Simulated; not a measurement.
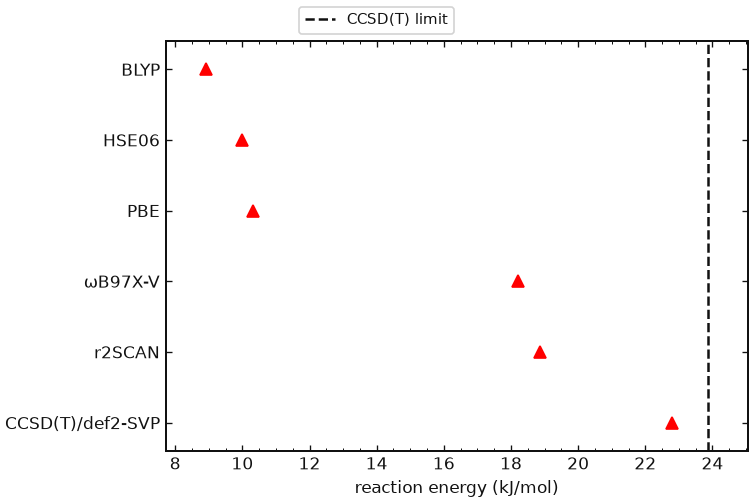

Electronic reaction energy of GaNH₂BrCl ([NH2][Ga]([Cl])[Br]) + H₂ ([H][H]) → GaHBrCl ([Cl][GaH][Br]) + NH₃ (N) (SMILES in brackets) at several levels (functionals in def2-TZVPP unless a basis is named), isolated molecules at PBE0-D4 triple-zeta geometries, minima by their frequencies, no zero-point or thermal terms. The line is frozen-core CCSD(T) at the basis limit (MP2 extrapolated from triple and quadruple zeta, plus CCSD(T) less MP2 in a smaller set). No dispersion term is added to BLYP, HSE06, PBE and r2SCAN. The distance of CCSD(T)/def2-SVP to the limit includes basis error.

What range do the values span, the line included?

Answer. From 8.9 kJ/mol (BLYP) to 23.9 kJ/mol (CCSD(T) limit).

Which level comes closest to the line (CCSD(T) limit), and which misses most?

Answer. Closest CCSD(T)/def2-SVP (22.8 kJ/mol), against 23.9 kJ/mol; farthest BLYP (8.9 kJ/mol).

Known limits of this run: no scalar relativity up to krypton; outer-core shells are correlated without core-valence functions, which makes the correlated values less sure.
